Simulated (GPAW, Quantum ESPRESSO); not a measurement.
# Near-edge structure at the B K edge of MgB2 (P6/mmm), part 2 of 3

Do two independent programs agree on the B K edge of MgB2 (P6/mmm)? The same cell and functional are run with XSpectra and with GPAW.

Quantum ESPRESSO 7.5 and GPAW 26.7.0; core-hole supercells, plane-wave PAW PBE.

So far. Step 8 (Spectrum with XCH, B atom 2 (Quantum ESPRESSO)): The total-energy difference is 192.03 eV. One term is added: -5.59 eV, since the hole is spin-paired here and a spin-polarised one costs that much less in the free atom (computed apart). The photon energy is then 186.44 eV. The functional leaves an error of a few eV in such absolute values.

## 11. Spectrum without a core hole, B atom 2 (GPAW)

Without a hole the spectrum is the empty density of states of the right symmetry on the absorber, weighted by matrix elements. It needs only the small cell and serves as the baseline. The data set with a hole of occupation 0 only carries the core orbital.

xas.py reads:

```python
import numpy as np
from ase import Atoms
from ase.parallel import parprint, paropen
from gpaw import GPAW, PW, FermiDirac, Mixer, MixerDif, setup_paths
from gpaw.test import gen
setup_paths.insert(0, '.')
gen('B', name='nch1s', xcname='PBE', corehole=(1, 0, 0), write_xml=True)
from gpaw.mpi import world
world.barrier()

atoms = Atoms('MgB2',
    cell=[[3.085, 0, 0],
     [-1.5425, 2.67168837, 0],
     [0, 0, 3.523]],
    scaled_positions=[[0, 0, 0],
     [0.66666667, 0.33333333, 0.5],
     [0.33333333, 0.66666667, 0.5]],
    pbc=True)
atoms.calc = calc = GPAW(legacy_gpaw=True, mode=PW(500, force_complex_dtype=True), xc='PBE', setups={1: 'nch1s'},
    kpts={'size': (13, 13, 10), 'gamma': True}, occupations=FermiDirac(0.1),
    charge=0, mixer=Mixer(0.1, 5, 50), maxiter=150,
    convergence={'density': 0.0001, 'eigenstates': 1e-6}, txt='scf.txt')
energy = atoms.get_potential_energy() + calc.get_reference_energy()
ef = calc.get_fermi_level()
out = dict(energy=energy, fermi=ef, forces=atoms.get_forces().tolist())
parprint(f'all-electron energy {energy:.4f} eV, Fermi level {ef:.4f} eV')
ev = np.array([[calc.get_eigenvalues(k, s) for k in range(len(calc.get_ibz_k_points()))] for s in range(calc.get_number_of_spins())])
out['homo'], out['lumo'], out['counts'] = ev[ev < ef].max(), ev[ev > ef].min(), sorted(set((ev < ef).sum((0, 2)).tolist()))
out['filled'] = (ev[:, 0] < ef).sum(1).tolist()

from ase.units import Ha
from gpaw.xas import dipole_matrix_elements
nb = int(calc.get_number_of_electrons() / 2) + 21
top = nb
nscf = calc.fixed_density(kpts={'size': (11, 11, 9), 'gamma': True},
    convergence={'eigenstates': 1.0}, txt='nscf.txt')
nscf.diagonalize_full_hamiltonian(nbands=nb)
cell = atoms.cell.array
ops = [cell.T @ U.T @ np.linalg.inv(cell.T) for U in nscf.wfs.kd.symmetry.op_scc]
E = np.arange(-25, 34, 0.1)
fwhm = np.interp(E, [4, 25], [0.9, 3.5])
Y, X, zero, highest = 0, 0, 1e9, 1e9
for spin in range(nscf.get_number_of_spins()):
    wfs = nscf.wfs
    mine = wfs.bd.get_slice()  # this rank's bands
    A = dipole_matrix_elements(wfs.setups[1])
    eps = np.zeros((wfs.kd.nibzkpts, nb))
    d = np.zeros((3, A.shape[1], wfs.kd.nibzkpts, nb), complex)
    for kpt in wfs.kpt_u:
        if kpt.s == spin and 1 in kpt.P_ani:
            eps[kpt.k, mine] = kpt.eps_n * Ha
            d[:, :, kpt.k, mine] = (kpt.weight * wfs.nspins / 2) ** 0.5 * np.inner(A, kpt.P_ani[1])
    world.sum(eps)
    world.sum(d)
    T = np.einsum('amkn,bmkn->abkn', d, d.conj()).real
    T = sum(np.einsum('ai,ijkn,bj->abkn', R, T, R) for R in ops) / len(ops)
    empty = eps > ef
    zero, highest = min(zero, eps[empty].min()), min(highest, eps[:, top - 1].min())
    lines = [(eps, T, empty)] if spin == 0 else lines + [(eps, T, empty)]
for eps, T, empty in lines:
    f = np.einsum('aakn->akn', T).reshape(3, -1)
    x = eps.ravel() - zero
    w = np.interp(x, E, fwhm) / 2.35482
    g = np.exp(-0.5 * ((E[:, None] - x) / w) ** 2) / (w * (2 * np.pi) ** 0.5)
    Y = Y + (f * empty.ravel()) @ g.T
    X = X + (f * ~empty.ravel()) @ g.T
out.update(E=E.round(2).tolist(), xas=Y.tolist(), xes=X.tolist(), zero=zero, valid=highest - zero, nk=len(eps), nb=nb)
for i in range(0, len(E), 10):
    parprint(f'{E[i]:7.2f}', *(f'{v:10.3e}' for v in Y[:, i]))
import json
with paropen('out.json', 'w') as f:
    json.dump(out, f)
```

On the command line:

```console
$ OMP_NUM_THREADS=1 mpirun -n 4 gpaw python xas.py
```

Hardware: 4 MPI ranks of Arm Neoverse V1, shared host.

The B K spectrum, B atom 2, no core hole (energy from the lowest empty level; intensity scaled to a mean of 1 over the first 20 eV; polarised curves are means over the symmetry-equivalent atoms):

```csv
E (eV),isotropic,ε ⊥ c,ε ∥ c
-2.0,0.00,0.00,0.00
-0.5,0.09,0.10,0.06
1.0,0.35,0.12,0.80
2.5,0.36,0.05,0.98
4.0,0.36,0.11,0.86
5.5,0.63,0.48,0.94
7.0,1.03,1.00,1.10
8.5,1.03,0.96,1.18
10.0,1.07,0.93,1.34
11.5,1.13,1.00,1.40
13.0,1.30,1.24,1.43
14.5,1.32,1.55,0.87
16.0,1.67,2.06,0.88
17.5,1.70,2.21,0.69
19.0,1.11,1.34,0.65
20.5,0.84,0.74,1.03
22.0,0.93,0.70,1.38
23.5,0.82,0.64,1.19
25.0,0.57,0.52,0.67
26.5,0.43,0.46,0.37
28.0,0.48,0.53,0.37
29.5,0.59,0.67,0.42
```

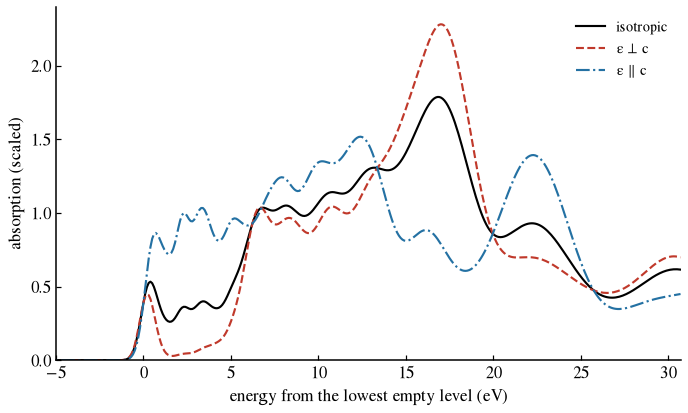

The B K edge, B atom 2, no core hole: main maxima at 8.2, 16.9 and 22.2 eV.

Main maxima below 24 eV (height): 0.4 eV (0.53), 3.4 eV (0.40), 8.2 eV (1.05), 16.9 eV (1.79) and 22.2 eV (0.93). 

The same matrix elements for filled bands give the B K emission of B atom 2 (ground-state approximation; energy from the lowest empty level, largest value 1):

```
E (eV)  emission
 -24.0      0.00
 -22.5      0.00
 -21.0      0.00
 -19.5      0.00
 -18.0      0.00
 -16.5      0.00
 -15.0      0.00
 -13.5      0.00
 -12.0      0.00
 -10.5      0.04
  -9.0      0.08
  -7.5      0.13
  -6.0      0.26
  -4.5      0.43
  -3.0      0.72
  -1.5      0.91
   0.0      0.33
   1.5      0.00
   3.0      0.00
```

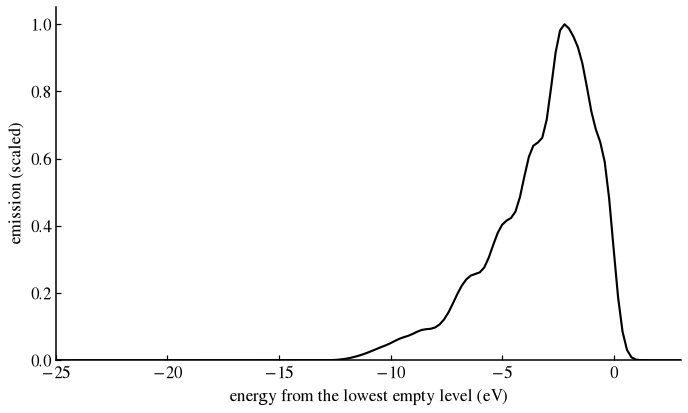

X-ray emission from the filled bands.

Emission maxima: -2.2 eV (1.00).

## 12. Supercell without a hole, the energy reference (GPAW)

Total energies of two programs can't be mixed, so the cell and mesh of GPAW's hole run get a reference energy of their own.

scf.py reads:

```python
import numpy as np
from ase import Atoms
from ase.parallel import parprint, paropen
from gpaw import GPAW, PW, FermiDirac, Mixer, MixerDif, setup_paths
from gpaw.test import gen
setup_paths.insert(0, '.')
gen('B', name='nch1s', xcname='PBE', corehole=(1, 0, 0), write_xml=True)
from gpaw.mpi import world
world.barrier()

atoms = Atoms('Mg9B18',
    cell=[[-4.6275, 2.67168837, -3.523],
     [-4.6275, -2.67168837, 3.523],
     [0, 5.34337674, 3.523]],
    scaled_positions=[[0, 0, 0],
     [0.33333333, 0.33333333, 0],
     [0.33333333, 0, 0.33333333],
     [0.66666667, 0.66666667, 0],
     [0, 0.66666667, 0.33333333],
     [0.66666667, 0.33333333, 0.33333333],
     [0, 0.33333333, 0.66666667],
     [0.66666667, 0, 0.66666667],
     [0.33333333, 0.66666667, 0.66666667],
     [0.72222222, 0.94444444, 0.27777778],
     [0.05555556, 0.27777778, 0.27777778],
     [0.05555556, 0.94444444, 0.61111111],
     [0.38888889, 0.61111111, 0.27777778],
     [0.72222222, 0.61111111, 0.61111111],
     [0.38888889, 0.27777778, 0.61111111],
     [0.72222222, 0.27777778, 0.94444444],
     [0.38888889, 0.94444444, 0.94444444],
     [0.05555556, 0.61111111, 0.94444444],
     [0.94444444, 0.05555556, 0.38888889],
     [0.27777778, 0.38888889, 0.38888889],
     [0.27777778, 0.05555556, 0.72222222],
     [0.61111111, 0.72222222, 0.38888889],
     [0.94444444, 0.72222222, 0.72222222],
     [0.61111111, 0.38888889, 0.72222222],
     [0.94444444, 0.38888889, 0.05555556],
     [0.61111111, 0.05555556, 0.05555556],
     [0.27777778, 0.72222222, 0.05555556]],
    pbc=True)
atoms.calc = calc = GPAW(legacy_gpaw=True, mode=PW(500, force_complex_dtype=True), xc='PBE', setups={9: 'nch1s'},
    kpts={'size': (4, 4, 4), 'gamma': True}, occupations=FermiDirac(0.1),
    charge=0, mixer=Mixer(0.1, 5, 50), maxiter=150,
    convergence={'density': 0.0001, 'eigenstates': 1e-6}, txt='scf.txt')
energy = atoms.get_potential_energy() + calc.get_reference_energy()
ef = calc.get_fermi_level()
out = dict(energy=energy, fermi=ef, forces=atoms.get_forces().tolist())
parprint(f'all-electron energy {energy:.4f} eV, Fermi level {ef:.4f} eV')
ev = np.array([[calc.get_eigenvalues(k, s) for k in range(len(calc.get_ibz_k_points()))] for s in range(calc.get_number_of_spins())])
out['homo'], out['lumo'], out['counts'] = ev[ev < ef].max(), ev[ev > ef].min(), sorted(set((ev < ef).sum((0, 2)).tolist()))
out['filled'] = (ev[:, 0] < ef).sum(1).tolist()
import json
with paropen('out.json', 'w') as f:
    json.dump(out, f)
```

On the command line:

```console
$ OMP_NUM_THREADS=1 mpirun -n 4 gpaw python scf.py
```

Reference energy: -61236.105 eV with the cores included.

## 13. Spectrum with XCH, B atom 2 (GPAW)

The holes are 6.4 Å apart. The excited electron is kept in the cell, where it fills the lowest empty states and screens the hole. After the field has converged, empty bands are computed with the density fixed and the dipole matrix elements are summed.

xas.py reads:

```python
import numpy as np
from ase import Atoms
from ase.parallel import parprint, paropen
from gpaw import GPAW, PW, FermiDirac, Mixer, MixerDif, setup_paths
from gpaw.test import gen
setup_paths.insert(0, '.')
gen('B', name='fch1s', xcname='PBE', corehole=(1, 0, 1), write_xml=True)
from gpaw.mpi import world
world.barrier()

atoms = Atoms('Mg9B18',
    cell=[[-4.6275, 2.67168837, -3.523],
     [-4.6275, -2.67168837, 3.523],
     [0, 5.34337674, 3.523]],
    scaled_positions=[[0, 0, 0],
     [0.33333333, 0.33333333, 0],
     [0.33333333, 0, 0.33333333],
     [0.66666667, 0.66666667, 0],
     [0, 0.66666667, 0.33333333],
     [0.66666667, 0.33333333, 0.33333333],
     [0, 0.33333333, 0.66666667],
     [0.66666667, 0, 0.66666667],
     [0.33333333, 0.66666667, 0.66666667],
     [0.72222222, 0.94444444, 0.27777778],
     [0.05555556, 0.27777778, 0.27777778],
     [0.05555556, 0.94444444, 0.61111111],
     [0.38888889, 0.61111111, 0.27777778],
     [0.72222222, 0.61111111, 0.61111111],
     [0.38888889, 0.27777778, 0.61111111],
     [0.72222222, 0.27777778, 0.94444444],
     [0.38888889, 0.94444444, 0.94444444],
     [0.05555556, 0.61111111, 0.94444444],
     [0.94444444, 0.05555556, 0.38888889],
     [0.27777778, 0.38888889, 0.38888889],
     [0.27777778, 0.05555556, 0.72222222],
     [0.61111111, 0.72222222, 0.38888889],
     [0.94444444, 0.72222222, 0.72222222],
     [0.61111111, 0.38888889, 0.72222222],
     [0.94444444, 0.38888889, 0.05555556],
     [0.61111111, 0.05555556, 0.05555556],
     [0.27777778, 0.72222222, 0.05555556]],
    pbc=True)
atoms.calc = calc = GPAW(legacy_gpaw=True, mode=PW(500, force_complex_dtype=True), xc='PBE', setups={9: 'fch1s'},
    kpts={'size': (4, 4, 4), 'gamma': True}, occupations=FermiDirac(0.1),
    charge=-1, mixer=Mixer(0.1, 5, 50), maxiter=150,
    convergence={'density': 0.0001, 'eigenstates': 1e-6}, txt='scf.txt')
energy = atoms.get_potential_energy() + calc.get_reference_energy()
ef = calc.get_fermi_level()
out = dict(energy=energy, fermi=ef, forces=atoms.get_forces().tolist())
parprint(f'all-electron energy {energy:.4f} eV, Fermi level {ef:.4f} eV')
ev = np.array([[calc.get_eigenvalues(k, s) for k in range(len(calc.get_ibz_k_points()))] for s in range(calc.get_number_of_spins())])
out['homo'], out['lumo'], out['counts'] = ev[ev < ef].max(), ev[ev > ef].min(), sorted(set((ev < ef).sum((0, 2)).tolist()))
out['filled'] = (ev[:, 0] < ef).sum(1).tolist()

from ase.units import Ha
from gpaw.xas import dipole_matrix_elements
nb = int(calc.get_number_of_electrons() / 2) + 158
top, nb = nb, nb + 8 + nb // 12
nscf = calc.fixed_density(kpts={'size': (5, 5, 5), 'gamma': True}, nbands=nb,
    convergence={'bands': top, 'eigenstates': 5e-3}, maxiter=60, txt='nscf.txt')
cell = atoms.cell.array
ops = [cell.T @ U.T @ np.linalg.inv(cell.T) for U in nscf.wfs.kd.symmetry.op_scc]
E = np.arange(-6, 34, 0.1)
fwhm = np.interp(E, [4, 25], [0.9, 3.5])
Y, X, zero, highest = 0, 0, 1e9, 1e9
for spin in range(nscf.get_number_of_spins()):
    wfs = nscf.wfs
    mine = wfs.bd.get_slice()  # this rank's bands
    A = dipole_matrix_elements(wfs.setups[9])
    eps = np.zeros((wfs.kd.nibzkpts, nb))
    d = np.zeros((3, A.shape[1], wfs.kd.nibzkpts, nb), complex)
    for kpt in wfs.kpt_u:
        if kpt.s == spin and 9 in kpt.P_ani:
            eps[kpt.k, mine] = kpt.eps_n * Ha
            d[:, :, kpt.k, mine] = (kpt.weight * wfs.nspins / 2) ** 0.5 * np.inner(A, kpt.P_ani[9])
    world.sum(eps)
    world.sum(d)
    T = np.einsum('amkn,bmkn->abkn', d, d.conj()).real
    T = sum(np.einsum('ai,ijkn,bj->abkn', R, T, R) for R in ops) / len(ops)
    empty = eps > ef
    zero, highest = min(zero, eps[empty].min()), min(highest, eps[:, top - 1].min())
    lines = [(eps, T, empty)] if spin == 0 else lines + [(eps, T, empty)]
for eps, T, empty in lines:
    f = np.einsum('aakn->akn', T).reshape(3, -1)
    x = eps.ravel() - zero
    w = np.interp(x, E, fwhm) / 2.35482
    g = np.exp(-0.5 * ((E[:, None] - x) / w) ** 2) / (w * (2 * np.pi) ** 0.5)
    Y = Y + (f * empty.ravel()) @ g.T
    X = X + (f * ~empty.ravel()) @ g.T
out.update(E=E.round(2).tolist(), xas=Y.tolist(), xes=X.tolist(), zero=zero, valid=highest - zero, nk=len(eps), nb=nb)
for i in range(0, len(E), 10):
    parprint(f'{E[i]:7.2f}', *(f'{v:10.3e}' for v in Y[:, i]))
import json
with paropen('out.json', 'w') as f:
    json.dump(out, f)
```

On the command line:

```console
$ OMP_NUM_THREADS=1 mpirun -n 4 gpaw python xas.py
```

The B K spectrum, B atom 2, excited-electron core hole (neutral cell) (energy from the lowest empty level; intensity scaled to a mean of 1 over the first 20 eV; polarised curves are means over the symmetry-equivalent atoms):

| E (eV) | isotropic | ε ⊥ c | ε ∥ c |
| --- | --- | --- | --- |
| -2.0 | 0.00 | 0.00 | 0.00 |
| -0.5 | 0.05 | 0.06 | 0.05 |
| 1.0 | 0.34 | 0.05 | 0.93 |
| 2.5 | 0.44 | 0.05 | 1.21 |
| 4.0 | 0.57 | 0.28 | 1.15 |
| 5.5 | 1.43 | 1.56 | 1.15 |
| 7.0 | 1.55 | 1.65 | 1.35 |
| 8.5 | 1.27 | 1.30 | 1.20 |
| 10.0 | 1.29 | 1.37 | 1.14 |
| 11.5 | 1.32 | 1.40 | 1.15 |
| 13.0 | 1.39 | 1.69 | 0.78 |
| 14.5 | 1.22 | 1.57 | 0.53 |
| 16.0 | 1.09 | 1.30 | 0.68 |
| 17.5 | 0.73 | 0.84 | 0.51 |
| 19.0 | 0.50 | 0.42 | 0.66 |
| 20.5 | 0.56 | 0.35 | 0.98 |
| 22.0 | 0.59 | 0.41 | 0.94 |
| 23.5 | 0.45 | 0.39 | 0.59 |
| 25.0 | 0.33 | 0.34 | 0.30 |
| 26.5 | 0.31 | 0.35 | 0.23 |
| 28.0 | 0.40 | 0.46 | 0.30 |
| 29.5 | 0.48 | 0.54 | 0.36 |

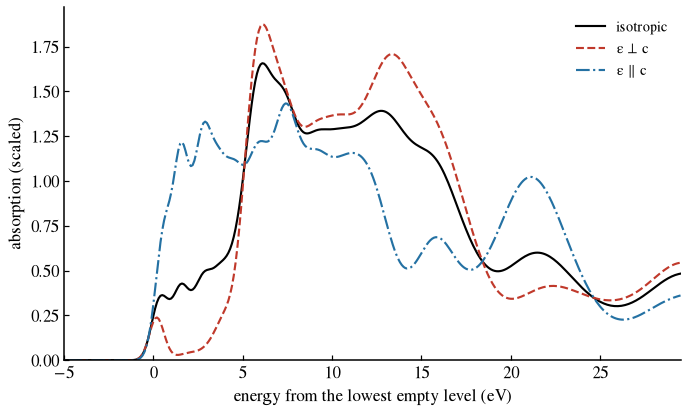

The B K edge, B atom 2, excited-electron core hole (neutral cell): main maxima at 6.1, 12.8 and 21.5 eV.

Main maxima below 24 eV (height): 1.6 eV (0.43), 6.1 eV (1.66), 12.8 eV (1.39) and 21.5 eV (0.60). 

The total-energy difference is 192.04 eV. With the free-atom term of -5.59 eV for this edge, the photon energy is 186.45 eV.

(Continued in part 3 of 3.)

[Logs are printed without paths, hosts, clocks, repeated set-up lines and the standing remarks that a program may print on its own settings, such as how far it seeks lower states.]

[Hosts, paths, dates, database ids (printed as entryN), source tags and the programs' standing remarks are cut or masked in the printed files.]

[Lists of maxima count a maximum above −3 eV only where it reaches 4 % of the highest in the window and stands out from its surroundings by 2 % of it (1.5 % where it reaches 55 %); shoulders and weaker maxima are passed over, and of the rest the first, up to two pre-edge ones and the few strongest are named.]
